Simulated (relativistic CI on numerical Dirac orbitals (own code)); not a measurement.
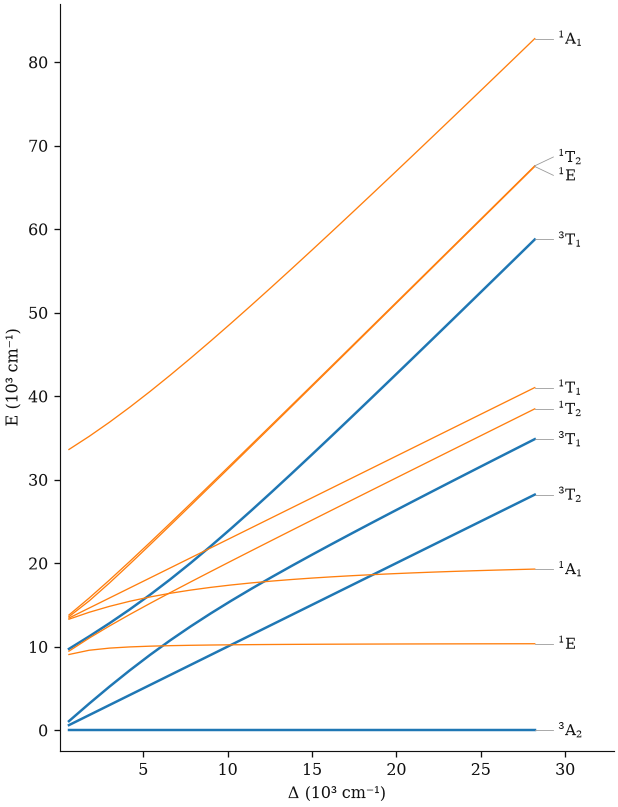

Term energies above the ground term against the cubic field splitting, with B = 600 cm⁻¹, C = 2,810 cm⁻¹. Parametric ligand-field model of a d shell (Racah B and C, crystal field, no spin-orbit coupling), computed by exact diagonalisation. Parity subscripts are left off.

Question: Which d count and geometry does this diagram belong to?

Answer: d⁸ in an octahedral field (d² in a tetrahedral field gives the same diagram). The ground term is ³A₂ over the whole range. At Δ = 21,000 cm⁻¹ the lowest spin-allowed transitions from ³A₂ go to ³T₂ at 21,000 cm⁻¹ (476 nm), ³T₁ at 27,400 cm⁻¹ (365 nm) and ³T₁ at 44,600 cm⁻¹ (224 nm).
